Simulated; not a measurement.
# TiC/GaN/W: predicting the conductance of a thicker barrier

Set-up. Plane waves with PAW datasets, PBE. Interfaces are relaxed in a short slab (with D3(BJ) where the barrier is layered), set between ideal electrode layers that go on as semi-infinite leads, and the zero-bias conductance G at 300 K comes from T(E) on a typed mesh. The error is the largest of the program's estimates from energy step, mesh, the leads' potential steps and neutrality; its separate bound for narrow resonances between the energies solved isn't counted and can be far larger. The lower electrode is TiC (rock salt 001), the upper W (bcc 001) and the barrier GaN (zinc blende 001), on a net of side 3.217 Å; d is the distance between the electrodes' last planes.

What is known so far:

| planes in the barrier | d (Å) | G (S/m²) | error (%) | lead step (meV) |
| --- | --- | --- | --- | --- |
| 5 | 8.93 | 3.23e12 | 33 | 25 |
| 7 | 11.20 | 1.52e12 | 37 | 26 |
| 9 | 13.47 | 7.00e11 | 22 | 26 |
| 11 | 15.75 | 4.09e11 | 39 | 26 |
| 13 | 18.02 | 2.33e11 | 49 | 26 |
| 15 | 20.30 | 1.39e11 | 55 | 26 |
| 19 | 24.85 | 4.88e10 | 61 | 26 |

Task: A further run has 21 planes, d = 27.12 Å. Fit G ∝ exp(−βd) to the rows shown and predict its conductance.

A: Take y = ln G: 28.80, 28.05, 27.27, 26.74, 26.17, 25.66 and 24.61. The means are d = 16.07 Å and y = 26.76; Σ(Δd Δy) = −46.88 and Σ(Δd)² = 180.34, so the slope is −0.260 Å⁻¹ (β = 0.260 Å⁻¹). At d = 27.12 Å, y = 26.76 − 0.260 × 11.05 = 23.89, or G = 2.36e10 S/m².

Check: The run gave 2.88e10 S/m², with an error estimate of 62 % and a lead step of 26 meV. The prediction is 0.822 times that, too low by 18 %. That lies within the runs' own error estimates, carried through the fit.

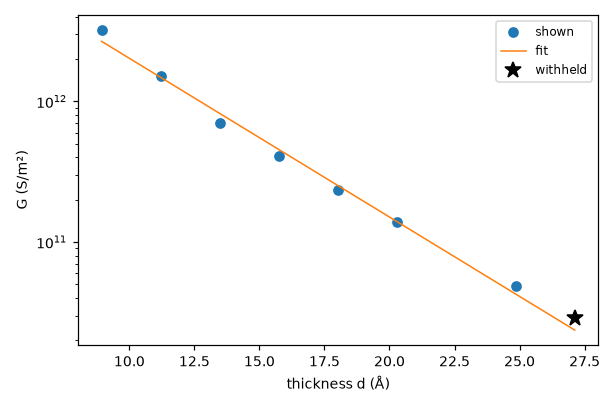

Fit and withheld run.

**Limits.** The interfaces are ideal, one cell wide, strained to a common net and relaxed from one registry with their symmetry kept. PBE's gaps are too small, so true decay constants are likely larger where the Fermi level lies deep in a gap. No spin-orbit coupling, phonons, disorder or image charges enter. The rows shown are chosen by tests on error estimates (under 100 to 120 %), lead steps (under 150 meV, though the program warns over 25), intact interfaces and, for fits, a steady trend in the rows shown; the data set holds 414 series of this kind, and not all pass.

Wall times in the study that this comes from, which may hold more runs than are used here (PBE, cutoff 420 eV), all on 8 threads of Arm Neoverse V1, shared host:

| run | formula | atoms | k-mesh | wall time |
| --- | --- | --- | --- | --- |
| cell relaxation | TiC | 4 | 10×10×8 | 5 s |
| cell relaxation | W | 2 | 10×10×10 | 2.7 s |
| relaxation of atoms | Ti4Ga5W4C4N4 | 21 | 8×8×1 | 5.4 min |
| SCF and transmission | Ti12Ga3W11C12N2 | 40 | 8×8×1 | 9.2 min |
| SCF and transmission | Ti12Ga4W11C12N3 | 42 | 8×8×1 | 9.7 min |
| SCF and transmission | Ti12Ga5W11C12N4 | 44 | 8×8×1 | 9.9 min |
| SCF and transmission | Ti12Ga6W11C12N5 | 46 | 8×8×1 | 11 min |
| SCF and transmission | Ti12Ga7W11C12N6 | 48 | 8×8×1 | 12 min |
| SCF and transmission | Ti12Ga8W11C12N7 | 50 | 8×8×1 | 12 min |
| SCF and transmission | Ti12Ga10W11C12N9 | 54 | 8×8×1 | 15 min |
| SCF and transmission | Ti12Ga11W11C12N10 | 56 | 8×8×1 | 17 min |
